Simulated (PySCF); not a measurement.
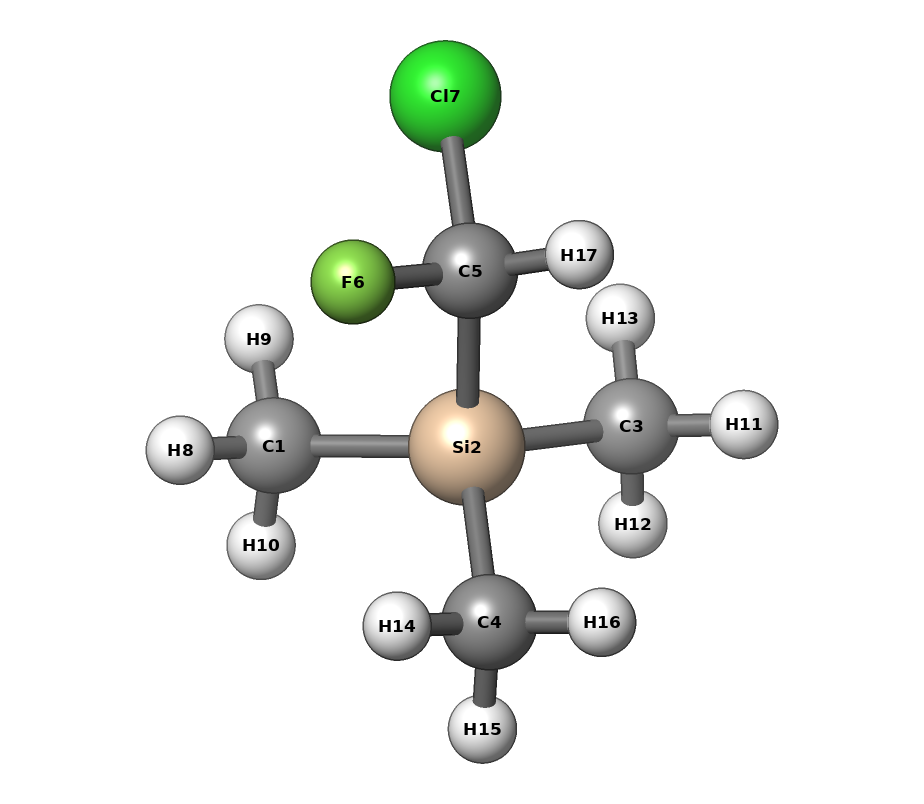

The geometry was computed by an optimisation with PBE0-D3(BJ)/def2-SVP. No frequency run is at hand to confirm it as a minimum. Properties computed with B3LYP/pcJ-1 indirect spin-spin coupling, non-relativistic, gas phase (PySCF 2.14.0). Isotopes: 13C, 19F, 1H, 29Si.

Give the spin–spin coupling constants of these pairs, with the number of bonds between them: C1/Si2, Si2/C5, C5/F6, Si2/H9, Si2/H13, Si2/H12, Si2/H10, Si2/H17, Si2/H16, Si2/H14, Si2/H8, F6/H17, C3/F6.

```csv
pair,bonds apart,J (Hz)
"C1, Si2",1,−55.2
"Si2, C5",1,−61.3
"C5, F6",1,−327.9
"Si2, H9",2,6.6
"Si2, H13",2,6.6
"Si2, H12",2,4.8
"Si2, H10",2,3.9
"Si2, H17",2,−5.1
"Si2, H16",2,5.2
"Si2, H14",2,6.2
"Si2, H8",2,6.5
"F6, H17",2,53.6
"C3, F6",3,4.0
```

Density functionals are unreliable for couplings to fluorine, so those rows may be far off.

The B3LYP/pcJ-1 indirect spin-spin coupling run behind this (17 atoms in its input) took 2 min of wall time on one thread (processor not recorded).
